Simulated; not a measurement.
**Geometry relaxation of Au**

System: Au (Fm-3m, 1 atom in the cell).
Method: DFT, LDA, PAW with the program's default frozen-core files, scalar-relativistic, no spin polarisation.

The structure was built on a prototype by a generator; it need not be a known phase. It belongs to a series of runs on one base structure; here: cell relaxed at zero pressure. Figures and captions count atoms from 1; the log counts them from 0 in places.

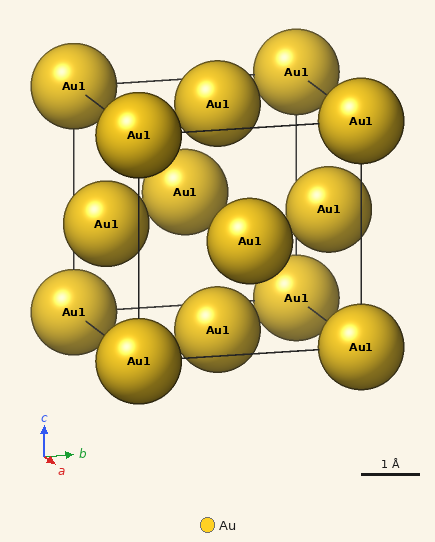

Fig. 1: The starting structure (spheres-only view of the cell 4 times as large as that of the calculation, set on its symmetry axes, seen slightly off an axis; atoms are numbered from 1 in the order of the input). An atom can appear more than once, as a periodic image.

### The input
```yaml
crystal:
  lattice:
    - [0.0, 2.0229441107, 2.0229441107]
    - [2.0229441107, 0.0, 2.0229441107]
    - [2.0229441107, 2.0229441107, 0.0]
  atoms:
    - { symbol: Au, position: [0.0, 0.0, 0.0] }
kpoints:
  mp_grid: { grid: [17, 17, 17] }
scf:
  occupations: { method: fermi_dirac, width: 0.05 }
hamiltonian:
  xc: lda
  pseudopotentials: { kind: paw }
output:
  forces: true
  stress: true
relax:
  f_tol: 0.005
  max_steps: 40
  cell: {}
```

Launch command:
```bash
dft run input.yaml --threads 1 --pin off --max-ram 3584MiB --backend cpu --events-out ev --progress --plain --runs-dir out
```

### Log
```
Engine: dft, aarch64-unknown-linux-gnu
Pseudopotentials: kind: paw
Pseudopotential: Au, paw, valence charge 19, recommended cutoff 420 eV (normal), Au.paw
Functional definition: SPW92
  exchange = slater_x
  correlation = pw_c
Crystal: 1 atoms, lattice volume = 16.557 Å³
Basis set: ecut = 420 eV, 331 PW (Γ)
Bands: 14, of which v1, the nominal top of the filled ones, is band 10 counted from 1 (9 counted from 0)
Symmetry: 48 space group operations
Space group: Fm-3m (ITA 225), of the structure as read, at distance tolerance 2.5e-5 Å
k-points: 165 of 4913
Non-local potential: Au, projectors of the file, l = 0: 3, l = 1: 2, l = 2: 2, l = 3: 1
PAW form: soft (Blöchl's): semilocal exchange-correlation on the pseudo side does not see the compensation charge
PAW frozen core: Au, regenerated for the run's functional, and the local potential with it (the file was generated under x = pbe(κ = 0.804, μ = 0.2195149727645171), c = pbe(β = 0.06672455060314922))
PAW one-centre angular grid: Au, 590 points (default); XC on 64 Gauss nodes
Initial density: superposition of atomic densities (neutral atoms: chi_scale 0, normalization atom), corrected by the library's trained network
Initial wavefunctions: pseudopotential atomic-orbital guess
Functional: x = slater, c = lda
SCF iter   1: F=—  HF=-12864.957385 eV  |F-HF|=—  |Δ(HF+E_count)|=         —  Δρ=8.21e-3  dr2=7.16e-3  ethr=1.77e-3  ⟨swp⟩=4.8  Hψ=11847  notcnv=0
preconditioner: auto → none  [metal: Δε(μ)=0.093 eV  Ē_g=16.265 eV  σ=0.050 eV  W_gap=0.41  n_scr=8 (ndim 8)  ℏωp=30.3 eV  f_vac=0.000  D(μ)=0.33/eV (n_scr^D=0)  sad-step TF]
SCF iter   2: F=—  HF=-12864.955636 eV  |F-HF|=—  |Δ(HF+E_count)|=   1.75e-3  Δρ=3.96e-3  dr2=1.41e-3  ethr=3.77e-5  ⟨swp⟩=1.3  Hψ=3676  notcnv=0
SCF iter   3: F=—  HF=-12864.955146 eV  |F-HF|=—  |Δ(HF+E_count)|=   4.90e-4  Δρ=3.55e-4  dr2=5.25e-6  ethr=7.42e-6  ⟨swp⟩=2.5  Hψ=3115  notcnv=0
SCF iter   4: F=—  HF=-12864.955144 eV  |F-HF|=—  |Δ(HF+E_count)|=   1.73e-6  Δρ=4.89e-5  dr2=3.52e-7  ethr=2.76e-8  ⟨swp⟩=2.0  Hψ=3275  notcnv=0
iter 5 did not close the SCF: its close was put off for the readings that it lacked (scf_convergence_deferred on its scf_iter line)
SCF iter   5: F=-12864.955144 eV  HF=-12864.955144 eV  |F-HF|=1.75e-9  |Δ(HF+E_count)|=   5.62e-8  Δρ=5.35e-6  dr2=2.59e-9  ethr=1.85e-9  ⟨swp⟩=2.0  Hψ=3821  notcnv=0
SCF iter   6: F=-12864.955144 eV  HF=-12864.955144 eV  |F-HF|=9.09e-12  |Δ(HF+E_count)|=  5.06e-10  Δρ=1.58e-7  dr2=8.52e-13  ethr=1.37e-11  ⟨swp⟩=1.7  Hψ=6455  notcnv=0
SCF 1 converged in 6 iterations: F = -12864.955144 eV  dr2 = 8.52e-13
  greatest PAW one-centre occupation: 1.003 electrons in one spin orbital (limit 2), on the Au atom at site 0 (counted from 0), in its partial waves of l = 0
relax step   1: F+E_penalty+E_count = -12864.95514439 eV  Δ(F+E_penalty+E_count) = +0.000e0 eV  max|allowed force component| = 0.000e0 eV/Å  Δτ_max = 0.0000 Å  P = +0.087 GPa  Ω = 16.557 Å³  (6 SCF iters, dr2 threshold 1.00e-7 eV, accepted)
Crystal: 1 atoms, lattice volume = 16.578 Å³
Initial density: handed on by an earlier stage of this run
Initial wavefunctions: those handed on with the density
iter 1 solved again at ethr=3.91e-9 eV; its pass at ethr=3.10e-3 eV (dr2=7.42e-7 eV) is discarded
SCF iter   1: F=—  HF=-12864.955134 eV  |F-HF|=—  |Δ(HF+E_count)|=         —  Δρ=8.82e-5  dr2=1.20e-6  ethr=3.91e-9  ⟨swp⟩=2.0  Hψ=15206  notcnv=0
preconditioner: auto → none  [metal: Δε(μ)=0.066 eV  Ē_g=16.294 eV  σ=0.050 eV  W_gap=0.30  n_scr=8 (ndim 8)  ℏωp=30.2 eV  f_vac=0.000  D(μ)=0.35/eV (n_scr^D=0)]
SCF iter   2: F=—  HF=-12864.955134 eV  |F-HF|=—  |Δ(HF+E_count)|=   3.53e-7  Δρ=4.02e-5  dr2=1.05e-7  ethr=3.91e-9  ⟨swp⟩=2.0  Hψ=3205  notcnv=0
SCF iter   3: F=-12864.955134 eV  HF=-12864.955134 eV  |F-HF|=6.68e-9  |Δ(HF+E_count)|=   3.57e-8  Δρ=1.54e-5  dr2=1.78e-8  ethr=9.85e-11  ⟨swp⟩=4.0  Hψ=6985  notcnv=0
SCF 2 converged in 3 iterations: F = -12864.955134 eV  dr2 = 1.78e-8
relax step   2: F+E_penalty+E_count = -12864.95513394 eV  Δ(F+E_penalty+E_count) = +1.045e-5 eV  max|allowed force component| = 0.000e0 eV/Å  Δτ_max = 0.0000 Å  P = -0.158 GPa  Ω = 16.578 Å³  energy of the carried Pulay correction = -5.739e-6 eV  (3 SCF iters, dr2 threshold 1.87e-8 eV, rejected (line search))
Crystal: 1 atoms, lattice volume = 16.564 Å³
iter 1 solved again at ethr=1.04e-9 eV; its pass at ethr=3.10e-3 eV (dr2=1.97e-7 eV) is discarded
SCF iter   1: F=—  HF=-12864.955144 eV  |F-HF|=—  |Δ(HF+E_count)|=         —  Δρ=4.63e-5  dr2=3.66e-7  ethr=1.04e-9  ⟨swp⟩=2.2  Hψ=15275  notcnv=0
preconditioner: auto → none  [metal: Δε(μ)=0.068 eV  Ē_g=16.302 eV  σ=0.050 eV  W_gap=0.31  n_scr=8 (ndim 8)  ℏωp=30.3 eV  f_vac=0.000  D(μ)=0.35/eV (n_scr^D=0)]
SCF iter   2: F=—  HF=-12864.955144 eV  |F-HF|=—  |Δ(HF+E_count)|=   1.11e-7  Δρ=1.93e-5  dr2=2.73e-8  ethr=1.04e-9  ⟨swp⟩=2.0  Hψ=3222  notcnv=0
SCF iter   3: F=—  HF=-12864.955144 eV  |F-HF|=—  |Δ(HF+E_count)|=   1.02e-8  Δρ=7.31e-6  dr2=3.84e-9  ethr=1.44e-10  ⟨swp⟩=2.8  Hψ=3832  notcnv=0
SCF iter   4: F=—  HF=-12864.955144 eV  |F-HF|=—  |Δ(HF+E_count)|=   1.37e-9  Δρ=1.14e-6  dr2=7.74e-11  ethr=2.02e-11  ⟨swp⟩=1.8  Hψ=2834  notcnv=0
SCF iter   5: F=-12864.955144 eV  HF=-12864.955144 eV  |F-HF|=7.28e-12  |Δ(HF+E_count)|=  1.82e-11  Δρ=9.28e-8  dr2=5.11e-13  ethr=1.00e-12  ⟨swp⟩=5.0  Hψ=8351  notcnv=0
SCF 3 converged in 5 iterations: F = -12864.955144 eV  dr2 = 5.11e-13
relax step   3: F+E_penalty+E_count = -12864.95514436 eV  Δ(F+E_penalty+E_count) = +3.074e-8 eV  max|allowed force component| = 0.000e0 eV/Å  Δτ_max = 0.0000 Å  P = -0.000 GPa  Ω = 16.564 Å³  energy of the carried Pulay correction = -2.030e-6 eV  (5 SCF iters, accepted)
Initial wavefunctions: pseudopotential atomic-orbital guess (no wavefunctions were taken with the density)
iter 1 solved again at ethr=4.21e-9 eV; its pass at ethr=3.10e-3 eV (dr2=8.00e-7 eV) is discarded
SCF iter   1: F=—  HF=-12864.955148 eV  |F-HF|=—  |Δ(HF+E_count)|=         —  Δρ=1.37e-6  dr2=4.03e-11  ethr=4.21e-9  ⟨swp⟩=3.3  Hψ=18548  notcnv=0
SCF iter   2: F=-12864.955148 eV  HF=-12864.955148 eV  |F-HF|=0.00e0  |Δ(HF+E_count)|=   6.10e-8  Δρ=6.42e-7  dr2=8.08e-12  ethr=1.00e-12  ⟨swp⟩=4.0  Hψ=10973  notcnv=0
SCF 4 converged in 2 iterations: F = -12864.955148 eV  dr2 = 8.08e-12
relax step   4: F+E_penalty+E_count = -12864.95514772 eV  Δ(F+E_penalty+E_count) = -3.363e-6 eV  max|allowed force component| = 0.000e0 eV/Å  Δτ_max = 0.0000 Å  P = -0.000 GPa  Ω = 16.564 Å³  stress off target by 3.91e-4 GPa  SCF on the basis re-selected at this cell (its energy is not comparable with the rows above)  (2 SCF iters)
```

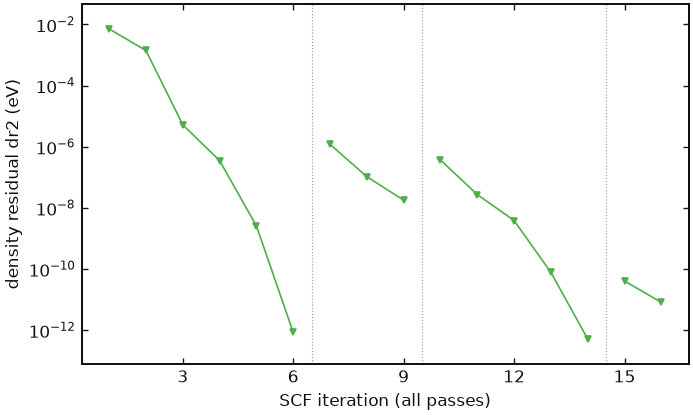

Fig. 2: Convergence of the self-consistent field: density residual dr2 against the SCF iteration. The dotted lines part the SCF passes of the relaxation: geometry steps, rejected trials and re-solves on a re-selected basis. The passes take 6, 3, 5 and 2 iterations.

```
basis re-selected at this cell: Δ(F+E_penalty+E_count) = -3.363e-6 eV, ΔP = -0.000 GPa vs the last step (what re-selecting the basis moved, of the pressure what is left beyond the Pulay correction that the steps carried, after the strain that the cell walked since its last selection, with what the two solves' SCF thresholds leave and, on support functions, any second-order correction that the steps lacked; it is no measure of the basis error at this ecutwfc). This SCF's stress stands 3.91e-4 GPa from its target on what of the cell is left free (relax.cell.stress_tol is 5.00e-2 GPa) and its largest allowed force component is 0.00e0 eV/Å (relax.f_tol is 5.00e-3 eV/Å): within both
SCF converged after 2 iterations
Free energy (F): -12864.955148 eV
Harris-Foulkes:  -12864.955148 eV  (|F-HF|=0.00e0)
Internal energy: -12864.952283 eV  (E = F + TS)
E sigma→0 (E₀):  -12864.953716 eV
Entropy (-TS):   -0.002864 eV (-2.864 meV/atom)
Fermi energy:    21.176099 eV
--- Per-component energies (eV) ---
  E_band       = -201.627340
  E_kinetic    = 605.558455
  E_local      = -1667.848964  (includes V_loc(G=0)·N_el)
  E_nonlocal   = 81.313134
  E_hartree    = 710.888878
  E_xc         = -227.043811
  E_vxc        = -275.448944  (∫ρ·V_xc dr)
  E_paw        = -9423.403791  (= ΣΔE_a)
  E_vpaw       = -366.980125  (= ΣTr[D̂ρ^β])
  E_aug_tail   = 0.001366  (compensation charges beyond the density's cutoff)
  E_ewald      = -2944.940268
  E_core_change = 0.522718  (= ΣΔE_core)
  E_smearing   = -0.002864  (= −TS)
  E_closure    = -0.000000  (closes the sum)
  Σ components = -12864.955148   (vs F -12864.955148, Δ=0.00e0)
--- Forces (eV/Å), atoms counted from 1 ---
  atom   1  Au     0.00000000    -0.00000000    -0.00000000
  max |Σ_I F_I| component: 1.58e-30 eV/Å
--- Stress (GPa, compression-positive) ---
       -0.000391      -0.000000      -0.000000
       -0.000000      -0.000391      -0.000000
       -0.000000       0.000000      -0.000391
  P = ⅓ Tr σ = -0.0004 GPa (-0.004 kbar)
--- Relaxed structure (3 steps of the walk, 2 accepted, 1 SCFs on fresh bases) ---
  F+E_penalty+E_count = -12864.95514772 eV   max|allowed force component| = 0.000e0 eV/Å   (the final SCF, on the basis selected at the relaxed cell)
  cell:  # Å, volume = 16.5644 Å³
    - [5.57306316097955e-35, 2.0232464886270747, 2.0232464886270747]
    - [2.0232464886270747, -2.631281963862488e-34, 2.0232464886270747]
    - [2.0232464886270747, 2.0232464886270747, -1.1464587074015077e-34]
  atoms:
    - { symbol: Au, position: [0.0, 0.0, 0.0] }
```

### Trajectory as extended XYZ (Å, eV, eV/Å), 4 frames, from step=1 to step=4
```
1
Lattice="0.0000 2.0229 2.0229 2.0229 0.0000 2.0229 2.0229 2.0229 0.0000" Properties=species:S:1:pos:R:3:forces:R:3 step=1 energy=-12864.95514 pressure_GPa=0.09
Au    0.0000    0.0000    0.0000    0.0000   0.0000   0.0000
1
Lattice="0.0000 2.0238 2.0238 2.0238 0.0000 2.0238 2.0238 2.0238 0.0000" Properties=species:S:1:pos:R:3:forces:R:3 step=2 energy=-12864.95513 pressure_GPa=-0.16 accepted=F
Au    0.0000    0.0000    0.0000    0.0000   0.0000   0.0000
1
Lattice="0.0000 2.0232 2.0232 2.0232 0.0000 2.0232 2.0232 2.0232 0.0000" Properties=species:S:1:pos:R:3:forces:R:3 step=3 energy=-12864.95514 pressure_GPa=-0.00
Au    0.0000    0.0000    0.0000    0.0000   0.0000   0.0000
1
Lattice="0.0000 2.0232 2.0232 2.0232 0.0000 2.0232 2.0232 2.0232 0.0000" Properties=species:S:1:pos:R:3:forces:R:3 step=4 energy=-12864.95515 pressure_GPa=-0.00
Au    0.0000    0.0000    0.0000    0.0000   0.0000   0.0000
```

### Results in brief

| quantity | value |
| --- | --- |
| outcome | converged |
| space group (tolerance 0.01 Å) | Fm-3m (225) |
| electrons treated | 19 |
| free energy | −12864.9551 eV |
| Fermi energy | 21.176 eV |
| pressure | 0.00 GPa |
| final volume | 16.56 Å³ |
| largest force (length of the vector) at the end | under 0.001 eV/Å |
| final cell | a = 2.861 Å, b = 2.861 Å, c = 2.861 Å, α = 60.00°, β = 60.00°, γ = 60.00° |
| hardware | 1 thread of Arm Neoverse V2, 112 GiB of memory available, shared host |
| wall time | 5.4 s |
| peak memory | 0.3 GiB |

Spin–orbit coupling is left out, which matters for Au.
